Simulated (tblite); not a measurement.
**Energy and gradient calculation of SiHCl$_{3}$**

- system: SiHCl$_{3}$
- method: GFN1-xTB, R-SCC (tblite 0.8.0)

The geometry comes from this level: GFN2-xTB.

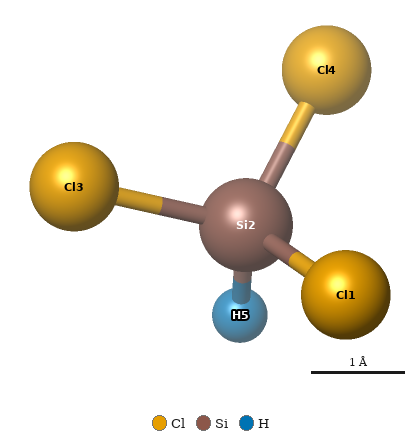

Figure 1. The structure (ball-and-stick view, seen at a tilt; atoms are numbered from 1 in the order of the input). Bond lengths as drawn: Cl–Si 2.01 Å and H–Si 1.45 Å.

**Input file (script.py)**
```python
"""GFN1-xTB energy and gradient with ASE"""
import json
import numpy as np
from ase.io import read
from tblite.ase import TBLite
from ase.units import Hartree
from ase.units import Debye

atoms = read("molecule.xyz")
start = atoms.get_positions()

atoms.calc = TBLite(method="GFN1-xTB", charge=0, accuracy=0.1)
print(f"Potential energy: {atoms.get_potential_energy() / Hartree:.6f} Eh")
print(f"Dipole: {np.linalg.norm(atoms.get_dipole_moment()) / Debye:.4f} D")
for a, q in zip(atoms, atoms.get_charges()):
    print(f"{a.symbol}{a.index + 1} {q:+.4f}")
print("Forces (eV/angstrom):")
for a, F in zip(atoms, atoms.get_forces()):
    print(f"{a.symbol:<2} {F[0]:11.6f} {F[1]:11.6f} {F[2]:11.6f}")
json.dump(dict(energy=atoms.get_potential_energy(), forces=atoms.get_forces().tolist(), dipole=atoms.get_dipole_moment().tolist(), charges=atoms.get_charges().tolist(),
               symbols=atoms.get_chemical_symbols(), start=start.tolist(), final=atoms.positions.tolist()), open("results.json", "w"))
```

**File molecule.xyz**
```
5

Cl     1.673560    -0.567090     0.885730
Si    -0.079730    -0.011930     0.073790
Cl     0.015610     1.916920    -0.485430
Cl    -0.473560    -1.160600    -1.528280
H     -1.135880    -0.177300     1.054190
```

Command:
```bash
python script.py
```

**The program's output**
```
------------------------------------------------------------
  cycle        total energy    energy error   density error
------------------------------------------------------------
      1     -15.36711360473  -1.5418458E+01   4.4741216E-01
      2     -15.36902951161  -1.9159069E-03   2.6505489E-01
      3     -15.36788158800   1.1479236E-03   3.5493579E-02
      4     -15.36956967132  -1.6880833E-03   8.8314018E-03
      5     -15.36747162071   2.0980506E-03   3.6553205E-02
      6     -15.36949009946  -2.0184787E-03   7.6816149E-03
      7     -15.36957896453  -8.8865067E-05   2.0899993E-03
      8     -15.36958610142  -7.1368969E-06   4.8542321E-05
      9     -15.36958610260  -1.1757457E-09   2.9650852E-05
     10     -15.36958610425  -1.6560371E-09   5.2291225E-07
------------------------------------------------------------

 total:                                   0.007 sec
Potential energy: -15.369586 Eh
Dipole: 1.0979 D
Cl1 -0.1027
Si2 +0.3603
Cl3 -0.1026
Cl4 -0.1026
H5 -0.0524
Forces (eV/angstrom):
Cl    0.171289   -0.087079    0.183733
Si   -0.086028   -0.011978    0.081241
Cl   -0.062356    0.250784   -0.005943
Cl   -0.131563   -0.171666   -0.156869
H     0.108658    0.019938   -0.102162
```

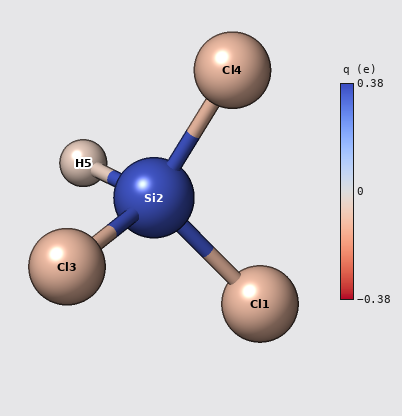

Figure 2. Mulliken charges, as the colour of each atom (ball-and-stick view, seen at a tilt; atoms are numbered from 1 in the order of the input). By element: Cl −0.10, Si +0.36 and H −0.05 e.

**Summary**

| quantity | value |
| --- | --- |
| outcome | converged |
| total energy | −15.369586 hartree |
| largest force | 0.267 eV/Å |
| dipole moment | 1.10 D |
| hardware | 1 thread of Arm Neoverse N1, 60 GiB of memory available, shared host |
| wall time | 1.1 s |
| peak memory | 0.093 GiB |
